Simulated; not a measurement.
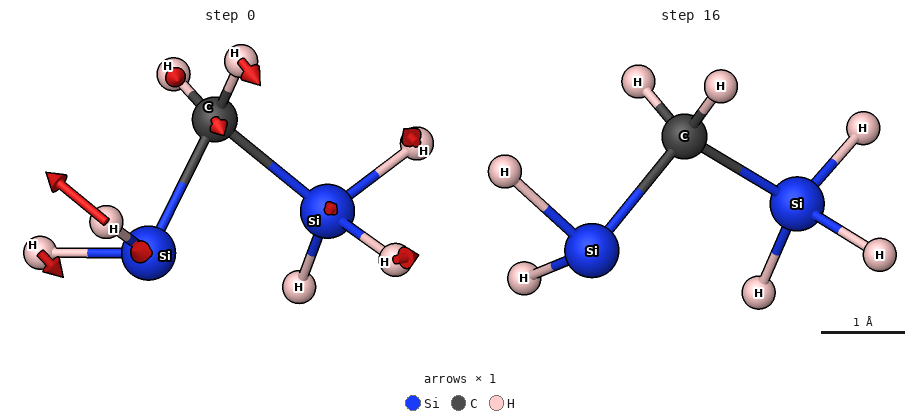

The structure of CH$_{7}$Si$_{2}$ (charge −1) before (left) and after (right) a relaxation, at one scale. The red arrows give the displacements, at their true length.

Style: ball-and-stick. Shown at a tilt.

All numbers below come from RKS PBE0-D4/def2-TZVPD.

Input
```yaml
crystal:
  periodic: [false, false, false]
  atoms:
    - {symbol: Si, position_ang: [-1.401370, 0.463790, -0.240650]}
    - {symbol: C, position_ang: [0.456600, 0.290470, -0.697770]}
    - {symbol: Si, position_ang: [0.589920, -0.594650, 0.939830]}
    - {symbol: H, position_ang: [-2.077700, -0.211110, -1.401590]}
    - {symbol: H, position_ang: [-1.712420, 1.885030, -0.625290]}
    - {symbol: H, position_ang: [0.718770, -0.321740, -1.561240]}
    - {symbol: H, position_ang: [1.039190, 1.211220, -0.737210]}
    - {symbol: H, position_ang: [-0.101100, -1.889840, 1.028700]}
    - {symbol: H, position_ang: [0.446890, 0.257420, 2.130390]}
    - {symbol: H, position_ang: [2.041220, -1.090580, 1.164820]}
basis:
  gaussian: {orbitals: def2-TZVPD}
total_charge: -1
hamiltonian: {xc: pbe0, dispersion: d4}
relax: {f_tol: 0.005, max_steps: 200}
```

Command:
```bash
dft run in.yaml --threads 2 --pin off --events-out ev --progress --plain --max-ram 4352MiB
```

Summarise the run.

H5 moves most after the best rigid fit: 1.04 Å. By element the largest moves are H 1.04 Å, Si 0.47 Å, C 0.31 Å. Near-neighbour distances that change, for instance: Si1–Si3 2.545 → 3.117 Å, Si1–C2 1.921 → 1.984 Å, Si3–H10 1.550 → 1.511 Å, Si1–H4 1.504 → 1.541 Å. Among the angles between lasting bonds that change: Si1–C2–Si3 84.4° → 109.0°, Si1–C2–H7 116.7° → 107.9°, H8–Si3–H9 114.6° → 106.8°. Among other motions, groups turn about Si1–C2 by about 45°. Over 14 accepted moves (16 points after the start) the energy falls by 10.8 kcal/mol. The largest force component goes from 1.4 to 0.0015 eV/Å. The line search rejected the trial steps at points 4, 10 of the run, counted from 0. The run took 83 s on 2 threads of Arm Neoverse V2, with other jobs on the host.
